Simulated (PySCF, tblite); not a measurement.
# Ga₃GeH₆N₃O₂, a cluster model of a defect (gallium nitride ring): infrared bands, NMR shifts, core binding energies and electronic excitations, part 2 of 2

tblite 0.8.0 and PySCF 2.14.0. Atoms count from 0, parts from 1.

## Step 6: TDDFT and polarisability: PBE0/def2-SVP

What the job is given:

```
{"job": {"kind": "uv", "xc": "PBE0", "basis": "def2-SVP", "nstates": 6, "ntriplets": 2, "ip": false}, "charge": 0, "multiplicity": 1}
N      0.547992    -1.399310     1.244976
Ga     1.464625    -0.408673    -0.100905
N      1.023610     1.408001    -0.011485
Ga    -0.502267     2.012490     0.790935
N     -1.848098     0.791373     1.223054
Ga    -1.195794    -0.913872     0.878964
O     -1.917421    -1.592806    -0.688074
Ge    -1.378098    -1.439720    -2.275794
O      0.510245    -0.976757    -1.895542
H      0.742947    -2.399526     1.238668
H      2.897366    -0.803198    -0.518530
H      1.752400     2.094905    -0.191098
H     -0.834469     3.526377     0.867331
H     -2.355798     0.950690     2.089687
H      1.092759    -0.849974    -2.652186
```

Method: TDDFT PBE0/def2-SVP, vertical, gas phase, core orbitals frozen in the response.

Log:

```text
coarse grid: 70216 points
cycle   1  E = -8167.0472562102  dE = -1.089e+00  |g| = 1.501e+00  |ddm| = 4.543e+00
cycle   2  E = -8165.8362666674  dE =  1.211e+00  |g| = 2.784e+00  |ddm| = 3.148e+00
cycle   3  E = -8167.4070210136  dE = -1.571e+00  |g| = 4.882e-01  |ddm| = 2.303e+00
cycle   4  E = -8167.4520685000  dE = -4.505e-02  |g| = 1.462e-01  |ddm| = 4.784e-01
cycle   5  E = -8167.4557239064  dE = -3.655e-03  |g| = 6.476e-02  |ddm| = 1.650e-01
cycle   6  E = -8167.4565355288  dE = -8.116e-04  |g| = 1.113e-02  |ddm| = 5.856e-02
cycle   7  E = -8167.4565585580  dE = -2.303e-05  |g| = 4.275e-03  |ddm| = 1.241e-02
cycle   8  E = -8167.4565620912  dE = -3.533e-06  |g| = 1.725e-03  |ddm| = 4.668e-03
final grid: 140536 points
cycle   9  E = -8167.4565963958  dE =  1.707e-06  |g| = 3.237e-03  |ddm| = 4.501e-03
cycle  10  E = -8167.4565890629  dE =  7.333e-06  |g| = 6.437e-03  |ddm| = 7.915e-03
cycle  11  E = -8167.4565988293  dE = -9.766e-06  |g| = 3.385e-04  |ddm| = 5.328e-03
cycle  12  E = -8167.4565988524  dE = -2.313e-08  |g| = 7.541e-05  |ddm| = 3.123e-04
cycle  13  E = -8167.4565988535  dE = -1.086e-09  |g| = 1.576e-05  |ddm| = 6.020e-05
cycle  14  E = -8167.4565988535  dE = -6.185e-11  |g| = 6.440e-06  |ddm| = 1.819e-05
converged SCF energy = -8167.4565988535

Static polarisability (au): isotropic 121.281, principal 106.232 125.239 132.372

Singlet excitations
state   eV       nm        f      main configurations
  1   3.5791    346.4   0.00151   H->L 0.96
  2   3.7694    328.9   0.01043   H-1->L 0.63, H-1->L+1 0.25
  3   3.8221    324.4   0.00812   H->L+1 0.82, H-1->L 0.08
  4   3.9411    314.6   0.00300   H-1->L+1 0.72, H-1->L 0.24
  5   4.2585    291.1   0.00609   H-2->L 0.94
  6   4.6234    268.2   0.01321   H-2->L+1 0.85

Triplet excitations (Tamm-Dancoff, eV): 3.2670 3.5372
```

It took 92 s on 1 thread of Arm Neoverse V1, shared host; peak memory 1.2 GiB.

The orbitals next to the gap, with their largest atomic shares:

```tsv
orbital	eV	atoms
HOMO−3	-7.59	N4 25 %, Ga3 17 %, N2 16 %
HOMO−2	-7.12	N2 21 %, N4 19 %, Ga3 11 %
HOMO−1	-6.75	N0 63 %, N4 10 %, Ga1 6 %
HOMO	-6.42	N2 52 %, N4 22 %, Ga3 7 %
LUMO	-1.96	Ge7 82 %, O6 9 %, O8 4 %
LUMO+1	-1.46	Ga5 65 %, N0 6 %, Ge7 6 %
LUMO+2	0.02	Ge7 36 %, Ga3 26 %, H14 9 %
```

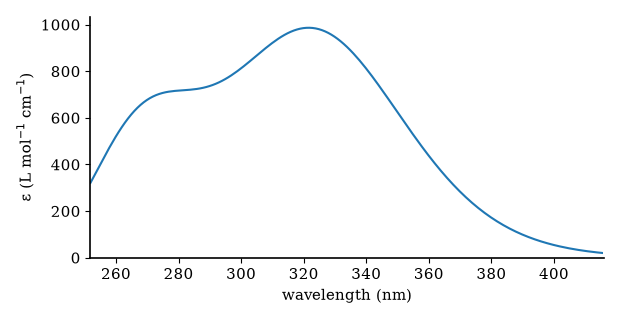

Absorption spectrum: each of the 6 states is a Gaussian band of 0.4 eV half-width at 1/e. Beyond the last state computed it falls off for lack of states.

Ground-state properties from the same run:

```tsv
property	computed
dipole moment (D)	2.60
polarisability (Å³)	17.97
HOMO–LUMO gap (eV)	4.45
−ε(HOMO) (eV)	6.42
```

## Step 7: Nuclear shieldings: B3LYP/pcSseg-1 in benzene

Same as in step 6 but for these lines:

```diff
@@ -1,2 +1,2 @@
-{"job": {"kind": "uv", "xc": "PBE0", "basis": "def2-SVP", "nstates": 6, "ntriplets": 2, "ip": false}, "charge": 0, "multiplicity": 1}
+{"job": {"kind": "nmr", "xc": "B3LYP", "basis": "pcSseg-1", "pop": true, "solvent": "benzene"}, "charge": 0, "multiplicity": 1}
 N      0.547992    -1.399310     1.244976
```

With the program's defaults for keys left out, this is: GIAO B3LYP/pcSseg-1 NMR shielding, non-relativistic, IEF-PCM benzene.

Log:

```text
coarse grid: 70216 points
cycle   1  E = -8168.7801571904  dE = -1.130e+00  |g| = 2.444e+00  |ddm| = 4.463e+00
cycle   2  E = -8166.7252554035  dE =  2.055e+00  |g| = 3.966e+00  |ddm| = 3.649e+00
cycle   3  E = -8169.2981139302  dE = -2.573e+00  |g| = 8.882e-01  |ddm| = 2.940e+00
cycle   4  E = -8169.4379949987  dE = -1.399e-01  |g| = 2.359e-01  |ddm| = 6.386e-01
cycle   5  E = -8169.4424555146  dE = -4.461e-03  |g| = 1.536e-01  |ddm| = 2.496e-01
cycle   6  E = -8169.4471042507  dE = -4.649e-03  |g| = 2.430e-02  |ddm| = 1.179e-01
cycle   7  E = -8169.4471942919  dE = -9.004e-05  |g| = 6.748e-03  |ddm| = 1.986e-02
cycle   8  E = -8169.4471997508  dE = -5.459e-06  |g| = 3.392e-03  |ddm| = 6.145e-03
cycle   9  E = -8169.4472019790  dE = -2.228e-06  |g| = 6.569e-04  |ddm| = 2.587e-03
final grid: 140536 points
cycle  10  E = -8169.4472137578  dE =  6.042e-08  |g| = 1.167e-03  |ddm| = 2.444e-03
cycle  11  E = -8169.4472129277  dE =  8.301e-07  |g| = 2.354e-03  |ddm| = 2.358e-03
cycle  12  E = -8169.4472139978  dE = -1.070e-06  |g| = 2.357e-04  |ddm| = 1.615e-03
cycle  13  E = -8169.4472140052  dE = -7.389e-09  |g| = 4.158e-05  |ddm| = 1.513e-04
cycle  14  E = -8169.4472140055  dE = -2.419e-10  |g| = 1.653e-05  |ddm| = 3.401e-05
converged SCF energy = -8169.4472140055

GIAO shielding tensors (ppm)
atom      isotropic    diamagn.    paramagn.     s11        s22        s33       span
  0 N      165.601     327.401    -161.800     70.458    201.384    224.961    154.504
  1 Ga    1404.637    2640.885   -1236.248   1241.803   1460.980   1511.128    269.325
  2 N      169.502     330.076    -160.574     63.370    219.359    225.777    162.406
  3 Ga    1281.388    2641.133   -1359.745   1177.836   1248.620   1417.708    239.872
  4 N      179.320     328.951    -149.631    103.691    194.573    239.697    136.006
  5 Ga    1382.674    2645.733   -1263.059   1133.674   1246.523   1767.824    634.150
  6 O      -17.862     412.721    -430.583   -266.251     48.194    164.472    430.723
  7 Ge    1156.132    2753.963   -1597.831    612.660   1064.506   1791.229   1178.568
  8 O      104.854     399.618    -294.764   -120.886    168.771    266.677    387.563
  9 H       28.775      31.808      -3.033     22.546     25.136     38.642     16.096
 10 H       27.065      29.956      -2.891     19.798     21.246     40.150     20.351
 11 H       28.399      31.117      -2.717     22.175     25.680     37.343     15.168
 12 H       26.080      28.507      -2.427     19.341     19.715     39.184     19.844
 13 H       28.856      29.714      -0.858     21.568     25.129     39.870     18.302
 14 H       26.448      32.799      -6.351     22.313     25.040     31.992      9.679
```

It took 1.9 min on 1 thread of Arm Neoverse V1, shared host; peak memory 1.6 GiB.

In short: σ N0 165.6, N2 169.5, N4 179.3, Ga3 1281, H12 26.08, H14 26.45 ppm.

## Step 8: Ultraviolet spectrum: BP86/6-31G

Same as in step 7 but for these lines:

```diff
@@ -1,2 +1,2 @@
-{"job": {"kind": "nmr", "xc": "B3LYP", "basis": "pcSseg-1", "pop": true, "solvent": "benzene"}, "charge": 0, "multiplicity": 1}
+{"job": {"kind": "uv", "xc": "BP86", "basis": "6-31G", "nstates": 10, "ntriplets": 2, "tda": true, "scf": {"conv": 1e-08}}, "charge": 0, "multiplicity": 1}
 N      0.547992    -1.399310     1.244976
```

Level: TDA BP86/6-31G, vertical, gas phase, core orbitals frozen in the response.

Log:

```text
final grid: 140536 points
cycle   1  E = -8169.1388814102  dE = -7.694e-01  |g| = 1.573e+00  |ddm| = 4.566e+00
cycle   2  E = -8164.2717819133  dE =  4.867e+00  |g| = 4.223e+00  |ddm| = 7.112e+00
cycle   3  E = -8169.5208787197  dE = -5.249e+00  |g| = 8.036e-01  |ddm| = 6.629e+00
cycle   4  E = -8169.6220364138  dE = -1.012e-01  |g| = 4.999e-01  |ddm| = 1.102e+00
cycle   5  E = -8169.6692769144  dE = -4.724e-02  |g| = 1.593e-01  |ddm| = 5.923e-01
cycle   6  E = -8169.6754012819  dE = -6.124e-03  |g| = 5.646e-02  |ddm| = 2.404e-01
cycle   7  E = -8169.6757695185  dE = -3.682e-04  |g| = 3.771e-02  |ddm| = 7.708e-02
cycle   8  E = -8169.6760964754  dE = -3.270e-04  |g| = 1.007e-02  |ddm| = 4.082e-02
cycle   9  E = -8169.6761141643  dE = -1.769e-05  |g| = 4.373e-03  |ddm| = 1.288e-02
cycle  10  E = -8169.6761137343  dE =  4.300e-07  |g| = 4.610e-03  |ddm| = 7.765e-03
cycle  11  E = -8169.6761190506  dE = -5.316e-06  |g| = 5.536e-04  |ddm| = 4.977e-03
cycle  12  E = -8169.6761190530  dE = -2.394e-09  |g| = 2.945e-04  |ddm| = 8.242e-04
cycle  13  E = -8169.6761190584  dE = -5.410e-09  |g| = 2.575e-04  |ddm| = 4.817e-04
cycle  14  E = -8169.6761190727  dE = -1.429e-08  |g| = 4.485e-05  |ddm| = 2.648e-04
cycle  15  E = -8169.6761190729  dE = -2.055e-10  |g| = 3.681e-05  |ddm| = 7.476e-05
converged SCF energy = -8169.6761190729

Static polarisability (au): isotropic 129.877, principal 111.883 134.148 143.600

Singlet excitations
state   eV       nm        f      main configurations
  1   2.2968    539.8   0.00039   H->L 1.00
  2   2.5156    492.9   0.00066   H-1->L 0.99
  3   2.8218    439.4   0.00717   H->L+1 0.99
  4   3.0797    402.6   0.01092   H-1->L+1 0.99
  5   3.1106    398.6   0.00299   H-2->L 0.98
  6   3.6270    341.8   0.01201   H-2->L+1 0.83, H-3->L 0.14
  7   3.6696    337.9   0.01288   H-3->L 0.85, H-2->L+1 0.14
  8   4.1590    298.1   0.00146   H-3->L+1 0.58, H->L+2 0.40
  9   4.2358    292.7   0.03681   H->L+2 0.54, H-3->L+1 0.36
 10   4.2943    288.7   0.00740   H-4->L 0.81, H-6->L 0.10

Triplet excitations (Tamm-Dancoff, eV): 2.2744 2.4499
```

It took 69 s on 1 thread of Arm Neoverse V1, shared host; peak memory 0.8 GiB.

In short: HOMO -5.17 eV, LUMO -2.88 eV; lowest singlet 2.30 eV.

## Step 9: Ultraviolet spectrum: BLYP/3-21G

Same as in step 8 but for these lines:

```diff
@@ -1,2 +1,2 @@
-{"job": {"kind": "uv", "xc": "BP86", "basis": "6-31G", "nstates": 10, "ntriplets": 2, "tda": true, "scf": {"conv": 1e-08}}, "charge": 0, "multiplicity": 1}
+{"job": {"kind": "uv", "xc": "BLYP", "basis": "3-21G", "nstates": 3, "ntriplets": 0, "tda": true, "scf": {"conv": 0.1, "max_cycle": 70}}, "charge": 0, "multiplicity": 1}
 N      0.547992    -1.399310     1.244976
```

With the program's defaults for keys left out, this is: TDA BLYP/3-21G, vertical, gas phase, core orbitals frozen in the response.

Log:

```text
final grid: 140536 points
cycle   1  E = -8129.6343091357  dE = -5.395e+00  |g| = 1.569e+00  |ddm| = 3.955e+00
cycle   2  E = -8124.4829049789  dE =  5.151e+00  |g| = 4.275e+00  |ddm| = 8.280e+00
cycle   3  E = -8129.9836362213  dE = -5.501e+00  |g| = 8.991e-01  |ddm| = 7.816e+00
cycle   4  E = -8130.1103650512  dE = -1.267e-01  |g| = 5.442e-01  |ddm| = 1.120e+00
cycle   5  E = -8130.1682859818  dE = -5.792e-02  |g| = 1.213e-01  |ddm| = 5.640e-01
converged SCF energy = -8130.1682859818

Static polarisability (au): isotropic 130.460, principal 110.467 135.586 145.326

Singlet excitations
state   eV       nm        f      main configurations
  1   1.7954    690.6   0.00022   H->L 1.00
  2   2.0110    616.5   0.00035   H-1->L 1.00
  3   2.5363    488.8   0.00865   H->L+1 0.98
```

Run time: 19 s. Hardware: 1 thread of Arm Neoverse V1, shared host; peak memory 0.74 GiB.

A normal end doesn't make this result sound: the SCF threshold of 0.1 Eh is far too loose.

## Step 10: Run by run: NMR shifts

Isotropic shieldings (ppm) of some atoms, chosen among heavy atoms and hydrogens apart, with basis size and wall time:

```tsv
run	H14	H13	N4	Ga3	Ga5	Ga1	Ge7	functions	time
PBE0/pcSseg-1	26.79	29.09	188.7	1303	1398	1423	1179	279	3.3 min
B3LYP/pcSseg-1 in benzene	26.45	28.86	179.3	1281	1383	1405	1156	279	1.9 min
```

## Step 11: Side by side: electronic excitations

Excitations and ground-state properties, with basis size and wall time:

```tsv
run	lowest singlet (eV)	brightest (eV)	f	gap (eV)	α (Å³)	μ (D)	functions	time
PBE0/def2-SVP	3.58	4.62	0.013	4.45	17.97	2.60	228	92 s
BP86/6-31G	2.30	4.24	0.037	2.29	19.25	2.53	165	69 s
```

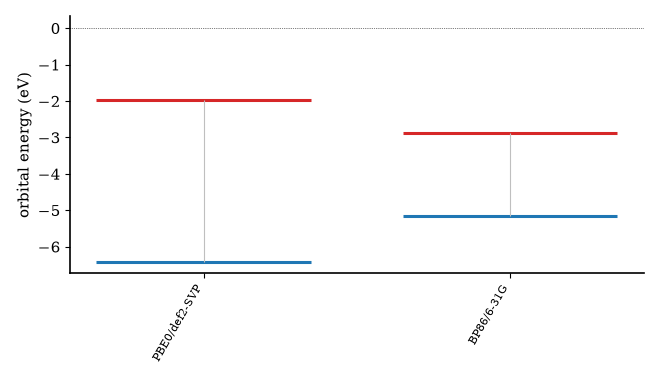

HOMO (blue) and LUMO (red) run by run.

## Step 12: What came out

This closing draws on all 2 parts.

```
                                                    quantity                                              value
                   strongest single infrared mode (GFN2-xTB)                                          1662 cm⁻¹
                       1H shifts against TMS (PBE0/pcSseg-1)             5.79, 4.93, 4.84, 3.22, 2.88, 2.62 ppm
                      15N shifts against NH3 (PBE0/pcSseg-1)                               95.9, 89.9, 79.0 ppm
                      17O shifts against H2O (PBE0/pcSseg-1)                                   345.3, 224.5 ppm
                   73Ge shifts against GeMe4 (PBE0/pcSseg-1)                                            152 ppm
                            shieldings of Ga (PBE0/pcSseg-1)             Ga3 1302.8, Ga5 1398.3, Ga1 1423.1 ppm
                       surface potential, least and greatest                                 -1.75 V and 2.64 V
N1s binding energies, SCAN/pcX-2 (standing for 1 of 3 atoms)                                       N4 403.17 eV
O1s binding energies, SCAN/pcX-2 (standing for 1 of 2 atoms)                                       O6 536.90 eV
                              lowest singlet (PBE0/def2-SVP)                        3.58 eV (346 nm), f = 0.002
                    brightest single state of those computed                        state 6, 4.62 eV, f = 0.013
                                              lowest triplet                                            3.27 eV
                               range of the shielding of Ge7                                   1156 to 1179 ppm
                                 range of the lowest singlet                                    2.30 to 3.58 eV
                                                        runs  8, of which 0 failed and 1 ended on unsound input
```

No mode is imaginary at GFN2-xTB; the softest lies at 29 cm⁻¹. At PBE0/pcSseg-1: The largest span, 1198 ppm, is at Ge7, where the paramagnetic term is -1575 ppm. At PBE0/pcSseg-1, counted by nearest atom on the grid, the HOMO lies on N2 52 %; N4 21 %, the LUMO on Ge7 76 %; O6 12 %. The lowest singlet, at 3.58 eV, is HOMO→LUMO 0.96 and is weak; of the 6 states computed, the strongest absorption comes from state 6 at 4.62 eV (the last computed, so partners may be missing). The lowest triplet lies 0.31 eV below the lowest singlet (triplets in Tamm-Dancoff, singlets in full TDDFT). Across the 2 runs the shielding of Ge7 moves most, between 1156 (B3LYP/pcSseg-1 in benzene) and 1179 ppm (PBE0/pcSseg-1). The lowest singlet runs from 2.30 eV (BP86/6-31G) to 3.58 eV (PBE0/def2-SVP), while the orbital gap spans 2.29 to 4.45 eV. The lowest state need not be the same one in every run. The runs solved for a few states only, so the brightest column depends on that window. Tight-binding geometries are rough for metal atoms; that holds for every run here that uses one unrelaxed. Spin-orbit coupling is left out, which matters for shieldings and couplings at and beside the heavy atoms. A capped cluster stands for the solid here, so long-range fields and strain are missing, and bands or shifts of the capping hydrogens have no counterpart in it.
